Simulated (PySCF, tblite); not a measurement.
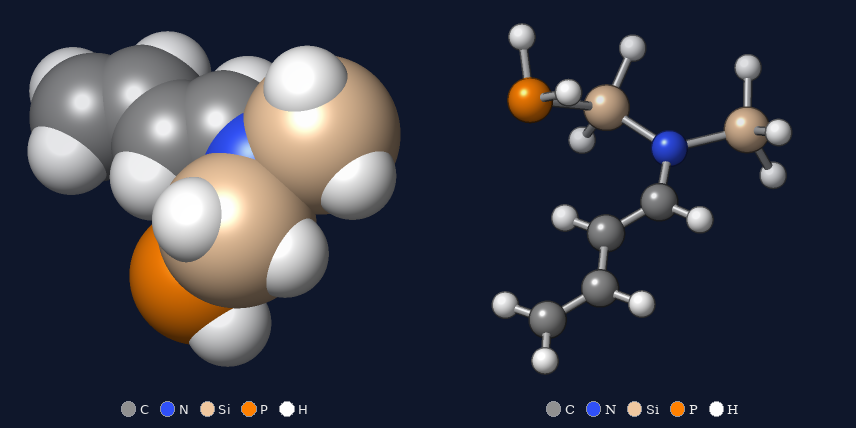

Two views of one molecule.

The computed structure is the end point of a GFN2-xTB optimisation. A GFN2-xTB frequency run at this geometry shows a minimum.

Describe the molecule.

The molecule is C4H12NPSi2. Its SMILES string is `C=C/C=C/N([SiH3])[SiH2]P`. It has no ring. Among its groups: alkene, Si–H bond, Si–N bond. This geometry has C1 symmetry. Coordination: 4 C trigonal planar; 1 N trigonal planar; 2 Si tetrahedral; 1 P trigonal pyramidal.

More results for the same structure follow; atom numbers are the same in all pictures, views and colours differ.

Shape

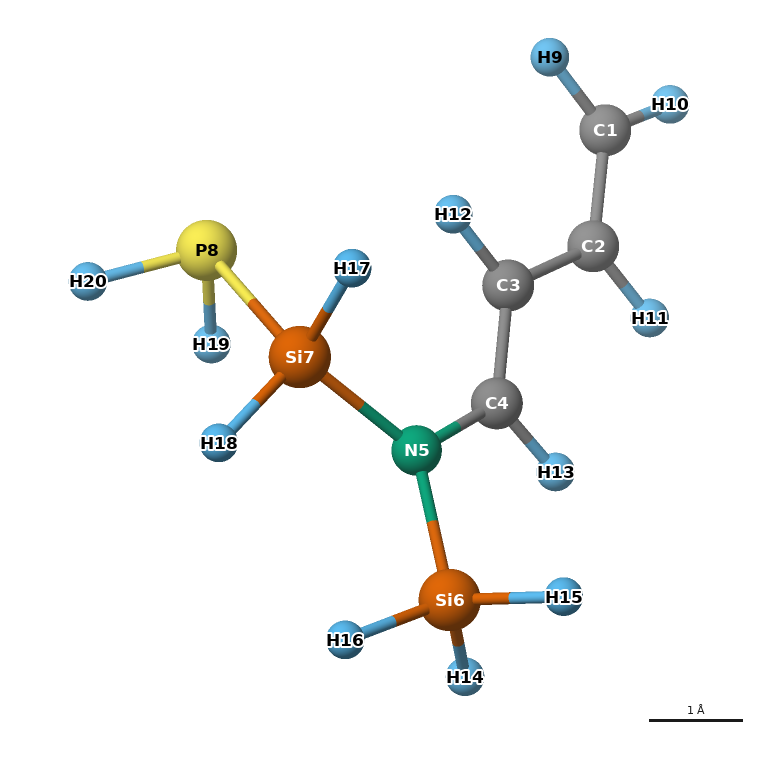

Numbered structure. A GFN2-xTB frequency run at this geometry shows a minimum.

Give these bond angles: C2–C1–H9, C2–C3–C4, C2–C3–H12, C3–C4–N5, C3–C4–H13, C4–N5–Si6, C4–N5–Si7, N5–C4–H13, N5–Si6–H14, N5–Si7–H17, N5–Si7–H18, Si6–N5–Si7.

| angle | degrees |
| --- | --- |
| C2–C1–H9 | 121.5 |
| C2–C3–C4 | 122.7 |
| C2–C3–H12 | 116.6 |
| C3–C4–N5 | 127.1 |
| C3–C4–H13 | 118.8 |
| C4–N5–Si6 | 115.5 |
| C4–N5–Si7 | 120.0 |
| N5–C4–H13 | 114.2 |
| N5–Si6–H14 | 106.9 |
| N5–Si7–H17 | 110.2 |
| N5–Si7–H18 | 104.4 |
| Si6–N5–Si7 | 124.3 |

Electronic properties

A GFN2-xTB frequency run at this geometry shows a minimum. Properties computed with PBE0/pcSseg-1, gas phase (PySCF 2.14.0).

Question: Estimate the HOMO energy (Kohn–Sham orbital).

Answer: −5.86 eV.

Question: What is the HOMO–LUMO gap?

Answer: 5.30 eV.

Question: What is the dipole moment?

Answer: 2.24 D.

NMR shielding

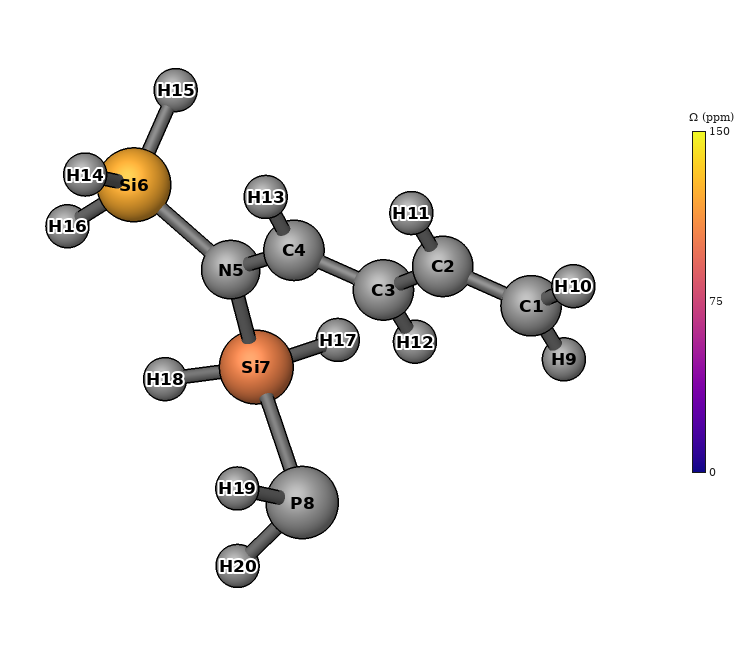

The Si atoms are coloured by the span of their shielding tensor. A GFN2-xTB frequency run at this geometry shows a minimum. Properties computed with GIAO PBE0/pcSseg-1 NMR shielding, non-relativistic, gas phase (PySCF 2.14.0). Principal shieldings σ11 ≤ σ22 ≤ σ33, span Ω = σ33 − σ11, skew κ = 3(σiso − σ22)/Ω.

Question: Which Si atom has the most anisotropic shielding?

Answer: Si6, with a span of 123 ppm.

Give the shielding tensors of the Si atoms.

```csv
atom,σ11,σ22,σ33,σiso,Ω,κ
Si6,342.1,364.4,465.1,390.5,123.0,0.64
Si7,332.1,378.3,437.5,382.6,105.4,0.12
```

Shieldings and span in ppm.

Quadrupole coupling

A GFN2-xTB frequency run at this geometry shows a minimum. Electric field gradients from the ground-state density, PBE0/pcSseg-1 (PySCF 2.14.0), non-relativistic apart from any core potentials.

Give the largest field-gradient component, the quadrupole coupling constant and the asymmetry for 14N at N5 (Q = 20.44 mb).

```csv
atom,V_zz (a.u.),e²qQ/h (MHz),η
N5,−0.636,−3.05,0.57
```

Bond orders

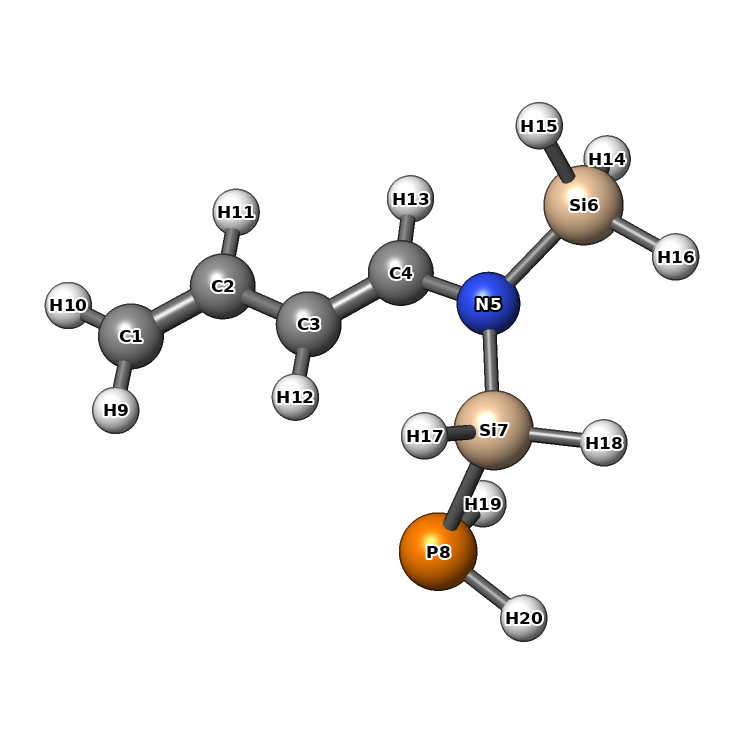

The thickness of each stick grows with its Mayer bond order. A GFN2-xTB frequency run at this geometry shows a minimum. Level of theory: PBE0/pcSseg-1 (PySCF 2.14.0).

List the Mayer bond orders of C1–C2, C2–C3, C3–C4, C4–N5, N5–Si6, N5–Si7, Si7–P8 (bonds between heavy atoms, one of each equivalent set).

```
  bond  Mayer order  length (Å)
 C1–C2         1.89       1.331
 C2–C3         1.13       1.439
 C3–C4         1.73       1.339
 C4–N5         0.99       1.382
N5–Si6         0.88       1.752
N5–Si7         0.87       1.752
Si7–P8         0.99       2.240
```

The geometry is semi-empirical. Around P, Si such bond lengths and angles can be off by a tenth of an ångström or more and by several degrees, and values that hang on the shape move with them.

Wall times with 20 atoms in the input: PBE0/pcSseg-1 NMR shielding in PySCF, 80 s, on one thread of Arm Neoverse N1. The hosts were shared with other jobs.
